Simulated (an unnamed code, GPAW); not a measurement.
# Geometry or basis: what sets the conductance of CN in line between two Al chains, part 2 of 4

Aim: the conductance of CN in line between two Al chains after relaxation, and whether geometry, basis or functional moves it most.

GPAW 26.7.0 and the unnamed code; unnamed-code plane waves; relaxation of the junction with the lead ends held (the session's first sound run).

So far. Step 2 (Relaxation): The relaxation lowered the energy of the cell by 1.10 eV.

**3. Plane waves, PBE**

A plane-wave run comes first: its basis does not favour the atoms, so it serves as the reference for the orbital bases.

This step: unnamed-code plane waves; Landauer transmission by layers, zero bias (unnamed code).

The input, input.yaml:

```yaml
crystal:
  lattice:
    - [9.0, 0.0, 0.0]
    - [0.0, 9.0, 0.0]
    - [0.0, 0.0, 35.8667]
  atoms:
    - { symbol: Al, position: [0.5, 0.5, 0.033457218] }
    - { symbol: Al, position: [0.5, 0.5, 0.1003716539] }
    - { symbol: Al, position: [0.5, 0.5, 0.1672860899] }
    - { symbol: Al, position: [0.5, 0.5, 0.2342005258] }
    - { symbol: Al, position: [0.5, 0.5, 0.3011149618] }
    - { symbol: Al, position: [0.4391840264, 0.4495864459, 0.370875893] }
    - { symbol: Al, position: [0.5722325517, 0.5346163912, 0.4317289875] }
    - { symbol: C, position: [0.4991797834, 0.4924650239, 0.4844754423] }
    - { symbol: "N", position: [0.494951867, 0.4919637965, 0.5177372859] }
    - { symbol: Al, position: [0.457717268, 0.5522176222, 0.5682245968] }
    - { symbol: Al, position: [0.538922447, 0.4071585927, 0.630274645] }
    - { symbol: Al, position: [0.5, 0.5, 0.6988850382] }
    - { symbol: Al, position: [0.5, 0.5, 0.7657994742] }
    - { symbol: Al, position: [0.5, 0.5, 0.8327139101] }
    - { symbol: Al, position: [0.5, 0.5, 0.8996283461] }
    - { symbol: Al, position: [0.5, 0.5, 0.966542782] }
kpoints:
  mp_grid: { grid: [1, 1, 2] }
hamiltonian:
  xc: pbe
scf:
  occupations: { method: fermi_dirac, width: 0.1 }
output:
  transmission:
    leads: [[0, 1]]
    e_range: [-2, 2]
    de: 0.025
    kmesh: [1, 1]
    reduced_basis: true
  write_potential: true
  write_density: true
  volumetric_format: npy
```

Started as:

```
$ dft run input.yaml --threads 4 --pin off --max-ram 8192MiB --backend cpu --events-out ev --progress --plain --runs-dir out
```

Numbers of over 12 decimals in the logs are rounded to 6 here.

The log of the run:

```text
[...]
Crystal: 16 atoms, lattice volume = 2905.203 Å³
Basis set: ecut = 420 eV, 56771 PW (Γ)
Bands: 42, of which v1, the nominal top of the filled ones, is band 26 counted from 1 (25 counted from 0)
Symmetry: 1 space group operations
[...]
k-points: 2
[...]
SCF iter   1: F=—  HF=-8133.532923 eV  |F-HF|=—  |Δ(HF+E_count)|=         —  Δρ=3.04e-3  dr2=3.79e0  ethr=1.77e-3  ⟨swp⟩=10.5  Hψ=501  notcnv=0
[...]
SCF iter   9: F=-8133.311804 eV  HF=-8133.311804 eV  |F-HF|=2.47e-8  |Δ(HF+E_count)|=   9.41e-8  Δρ=1.02e-6  dr2=8.67e-8  ethr=1.96e-10  ⟨swp⟩=8.0  Hψ=384  notcnv=0
SCF 1 converged in 9 iterations: F = -8133.311804 eV  dr2 = 8.67e-8
[...]
transmission: 45 of 270 steps passed
transmission: 90 of 270 steps passed
[...]
transmission: 270 of 270 steps passed
WARN: The output density's exchange-correlation potential varies sharply where the density is thin. Do not read a vacuum level from v_tot or v_xc, or from such a field of the output density. On a cell that repeats whose density bears no net charge and no dipole along the vacuum's axis use v_es (v_loc + v_h of the components); under efield.dipole_correction with no amplitude use v_es + v_field, which holds any externa [...]
SCF converged after 9 iterations
Free energy (F): -8133.311804 eV
[...]
Internal energy: -8132.638528 eV  (E = F + TS)
E sigma→0 (E₀):  -8132.975166 eV
Entropy (-TS):   -0.673275 eV (-42.080 meV/atom)
Fermi energy:    -2.986899 eV
[...]
--- Band table (eV) ---
  k-point 0: bands = [... 22 lower, -3.2069, -3.2027, -3.0871, -3.0705, -2.7873, -2.7650, -2.6962, -2.6613, ... 12 higher]
  k-point 1: bands = [... 22 lower, -3.2313, -3.2251, -3.0214, -3.0114, -2.9145, -2.8818, -2.5097, -2.4718, ... 12 higher]
--- Transmission ---
  basis      : 717 plane waves across, 45 finite elements along
  points     : 1, standing for a mesh of 1 x 1
  filling    : by the input's occupations and mesh, since the crystals that have channels conduct as metals do. If one of these is a semiconductor, that mesh has misplaced its level
  energies   : 161 from -2.000000 to 2.000000 eV about the Fermi level, 0.025000 eV apart; the leads are filled to 0.000000 eV, and channels, transmission and decay are at 0.000000 eV
  crystal 0  : Al1, at the sites [0, 1], period 2.4000 Å, over 24.00 Å; its Hamiltonian steps by up to 4.2 meV
    offset         : up to 0.0000 Å between an atom of the period and one for which it stands
    filled         : 14.0 meV over the level at which it is neutral
    channels       : 2.000000e0 a spin
    conductance    : 1.9131e14 S/m² at 300 K; may be off by some 0.0 % by where its bands' edges are placed, 0.0 % from the distance to neutral
  junction   : crystal 0 to crystal 0, 0.70 to 34.16 Å
    transmission   : 7.355098e-1 a spin
    error estimate : 3.673360e-4 a spin from the reduction of the transverse basis, at the most 1.272470e-3 at 0.875000 eV
    conductance    : 7.0191e13 S/m² at 300 K (7.0192e13 on every other energy)
    error estimate : 0.0 % from the energy spacing and 0.0 % from band edges of the leads and from resonances (wavevectors taken as independent; lower de), 0.1 % from the reduction of the transverse basis, 3.3 % from the steps of its leads' Hamiltonians or their offsets (lay more layers), 5.6 % from the distance to neutral
    resistance     : 9.0197e-3 Ω µm² beyond half of each lead's own
```

Elapsed: 38 s, on 4 threads of Intel Xeon Platinum 8375C at 2.90GHz (Ice Lake), shared host; peak memory 2.3 GiB; 2 min of CPU time.

Reading the cycles: dr2 is the Hartree energy of the density residual (eV), the measure of convergence; HF is the Harris–Foulkes estimate of the energy, which meets the free energy F at convergence.

This step gave:

```yaml
free_energy: -8133.3118 eV
lead_level: 0 eV from the Fermi level
transmission_at_the_fermi_level_one_spin: 0.7355
open_channels_of_the_lead_at_the_fermi_level_one_spin: 2
step_of_the_potential_along_the_lead: 4.2 meV
offset_of_the_lead: 0 Å
filling_of_the_lead_less_its_bulk_value_in_size: 14 meV
conductance: 0.7338 G₀
```

One spin. Table of transmission, zone mean by energy, zero at the Fermi level:

```
energy (eV)  transmission, zone mean
    -2.0000                    0.120
    -1.7500                   0.0508
    -1.5000                   0.0116
    -1.2500                   4.4e-5
    -1.0000                        0
    -0.7500                        0
    -0.5000                        0
    -0.2500                    0.101
     0.0000                    0.736
     0.2500                     1.35
     0.5000                     1.61
     0.7500                     1.74
     0.8000                     1.75
     1.0000                     1.65
     1.2500                     1.49
     1.5000                     1.42
     1.7500                     1.36
     2.0000                     1.19
```

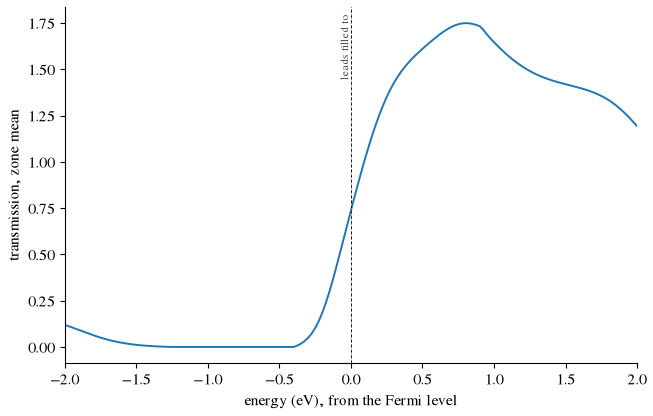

Transmission, zone mean, plotted against energy.

One spin. The open channels, zone mean by energy, zero at the Fermi level:

```csv
energy (eV),"open channels, zone mean"
-2.000,1
-1.500,1
-1.000,0
-0.500,0
0.000,2
0.500,2
1.000,3
1.500,3
2.000,3
```

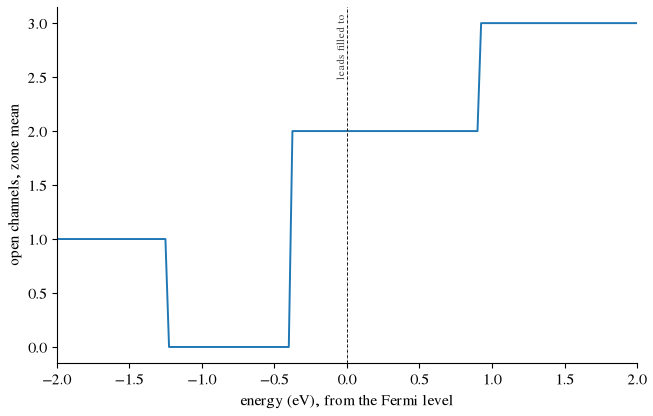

Open channels, zone mean, plotted against energy.

Crystal 0, spin -, k parallel (0, 0); distinct values, listed up to 1.5 1/Å. The Im kz of the slowest decaying states by energy, zero at the Fermi level:

```
energy (eV)  decay 1 (Å⁻¹)  decay 2 (Å⁻¹)  decay 3 (Å⁻¹)  decay 4 (Å⁻¹)
    -2.0000          0.672          0.672           1.15           1.26
    -1.7500          0.617          0.617           1.12           1.23
    -1.5000          0.557          0.557           1.09           1.21
    -1.2500           0.49          0.490           1.06           1.18
    -1.0000         0.0791          0.412          0.412           1.03
    -0.7500          0.104          0.315          0.316          0.998
    -0.5000          0.116          0.171          0.171          0.964
    -0.2500          0.121          0.930           1.06           1.15
     0.0000          0.119          0.894           1.03           1.12
     0.2500          0.110          0.856          1.000           1.09
     0.5000         0.0931          0.817          0.966           1.06
     0.7500         0.0622          0.776          0.932           1.03
     1.0000          0.732          0.896          0.994           1.08
     1.2500          0.686          0.858          0.960           1.05
     1.5000          0.636          0.819          0.926           1.02
     1.7500          0.581          0.778          0.889          0.984
     2.0000          0.521          0.734          0.851          0.950
```

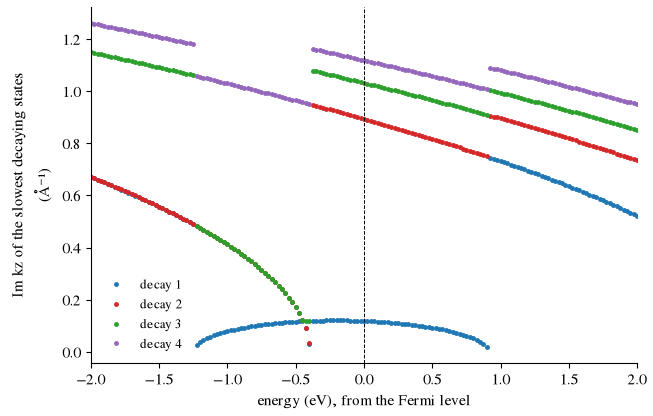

Im kz of the slowest decaying states against energy.

Crystal 0, spin -, k parallel (0, 0). Re kz of states that move upwards against energy, zero at the Fermi level:

```
energy (eV)  channel 1 (Å⁻¹)  channel 2 (Å⁻¹)  channel 3 (Å⁻¹)
     -2.000             1.13                -                -
     -1.800             1.16                -                -
     -1.600             1.20                -                -
     -1.400             1.24                -                -
     -1.200                -                -                -
     -1.000                -                -                -
     -0.800                -                -                -
     -0.600                -                -                -
     -0.400                -                -                -
     -0.200            0.235            0.235                -
      0.000            0.334            0.334                -
      0.200            0.409            0.410                -
      0.400            0.473            0.473                -
      0.600            0.529            0.530                -
      0.800            0.580            0.580                -
      1.000            -1.26            0.627            0.627
      1.200            -1.22            0.670            0.670
      1.400            -1.19            0.711            0.711
      1.600            -1.16            0.750            0.750
      1.800            -1.13            0.786            0.786
      2.000            -1.11            0.821            0.822
```

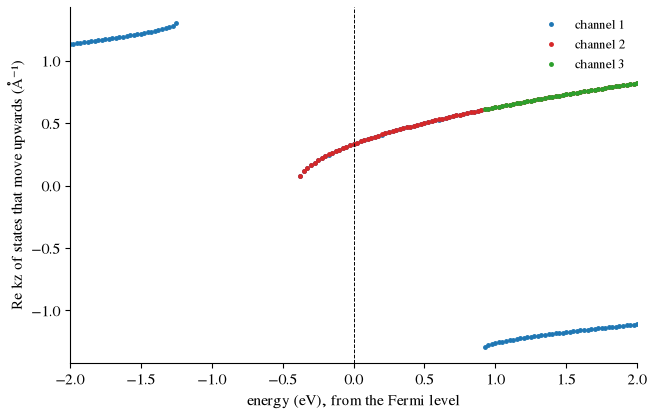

Re kz of states that move upwards against energy.

The electrostatic potential energy of an electron (with the applied field's), less the Fermi level, planar mean oscillates, so the rows of the table below give means over windows of 2.39 Å about each position, cut where the curve ends. Its first 14 maxima inside the range that stand out by 2 % of the span (Å: eV): 2.4: 3.82, 4.8: 3.82, 7.2: 3.83, 9.6: 3.76, 12.1: 3.70, 14.3: 3.50, 16.6: 3.49, 17.9: 3.34, 19.3: 3.40, 21.5: 3.42, 23.9: 3.64, 26.3: 3.74, 28.7: 3.82, 31.1: 3.82. Its first 14 minima: 1.2: 3.03, 3.6: 3.02, 6.0: 3.03, 8.4: 3.02, 10.8: 2.91, 13.3: 2.88, 15.7: 2.84, 17.3: 2.71, 18.5: 2.83, 20.2: 2.70, 22.6: 2.82, 25.1: 2.89, 27.5: 3.01, 29.9: 3.02.

Electrostatic potential energy of an electron (with the applied field's), less the Fermi level, planar mean against z; means over each step:

```
z (Å)  electrostatic potential energy of an electron (with the applied field's), less the Fermi level, planar mean (eV)
 1.20                                                                                                              3.37
 3.58                                                                                                              3.36
 5.97                                                                                                              3.37
 8.36                                                                                                              3.35
10.75                                                                                                              3.25
13.14                                                                                                              3.20
15.53                                                                                                              3.13
17.92                                                                                                              3.05
20.31                                                                                                              3.01
22.70                                                                                                              3.13
25.09                                                                                                              3.23
27.48                                                                                                              3.34
29.87                                                                                                              3.36
32.26                                                                                                              3.36
34.65                                                                                                              3.34
```

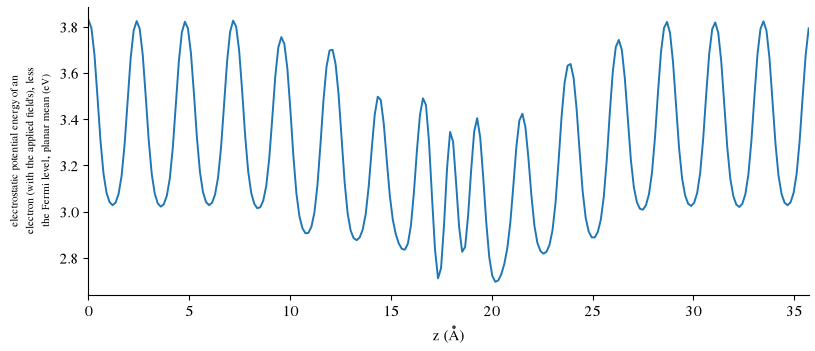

Electrostatic potential energy of an electron (with the applied field's), less the Fermi level, planar mean, plotted against z.

The valence density, planar mean oscillates, so the rows of the table below give means over windows of 2.39 Å about each position, cut where the curve ends. Its maxima inside the range that stand out by 2 % of the span (Å: e/Å³): 2.4: 0.0176, 4.8: 0.0176, 7.0: 0.0176, 9.4: 0.0176, 11.7: 0.0162, 14.5: 0.0198, 18.5: 0.0589, 21.2: 0.0191, 24.2: 0.0165, 26.5: 0.0176, 28.8: 0.0177, 31.2: 0.0176, 33.5: 0.0176. Its minima: 1.2: 0.0126, 3.6: 0.0126, 6.0: 0.0126, 8.4: 0.0128, 10.8: 0.0127, 13.2: 0.0134, 15.8: 0.0132, 20.0: 0.0123, 22.7: 0.0137, 25.1: 0.0128, 27.5: 0.0129, 29.9: 0.0126, 32.3: 0.0126, 34.7: 0.0126.

Table of valence density, planar mean by z; means over each step:

```
z (Å)  valence density, planar mean (e/Å³)
 1.20                               0.0154
 3.58                               0.0154
 5.97                               0.0154
 8.36                               0.0156
10.75                               0.0151
13.14                               0.0156
15.53                               0.0170
17.92                               0.0441
20.31                               0.0170
22.70                               0.0157
25.09                               0.0152
27.48                               0.0156
29.87                               0.0154
32.26                               0.0154
34.65                               0.0153
```

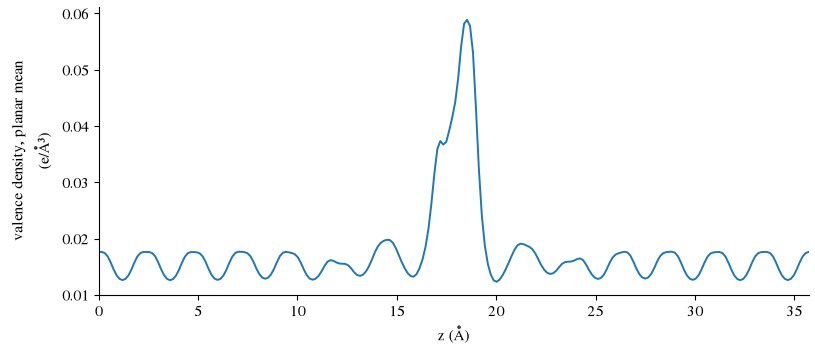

Valence density, planar mean against z.

The largest of the program's own error estimates on the conductance is 5.6 %. T at the Fermi level is 0.736 of 2 open channels a spin.

[end of part 2 of 4]

[Logs are printed without paths, hosts, clocks, repeated set-up lines and the standing remarks that a program may print on its own settings, such as how far it seeks lower states.]

[Hosts, paths, dates, database ids (printed as entryN), source tags and the programs' standing remarks are cut or masked in the printed files.]
